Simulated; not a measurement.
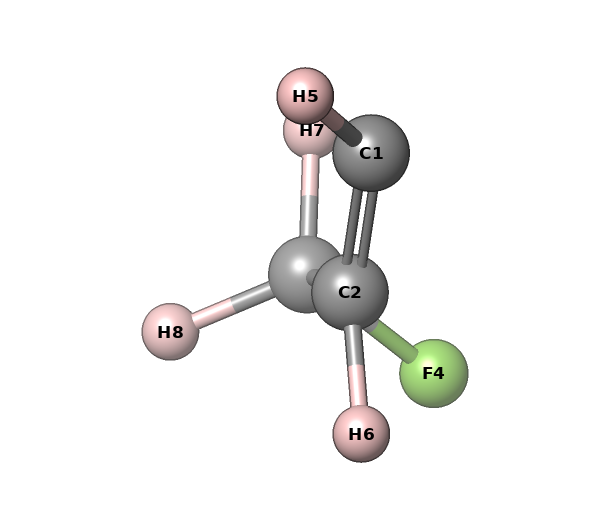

Simulated data, not a measurement (program: the program).

C3 lies behind C2. The molecule seen a little off the C2–C3 bond, C2 in front. Atoms fade into the background with distance from the viewer. State: neutral, doublet. Geometry: moved along internal coordinates away from the minimum.

> What is the torsion angle C1–C2–C3–F4? The sign is positive where the front bond must turn clockwise to cover the back bond.

127°, anticlinal.

Run time: the run behind this (8 atoms in its input) took 0.95 s on 4 threads (processor not recorded). The program was a development build.
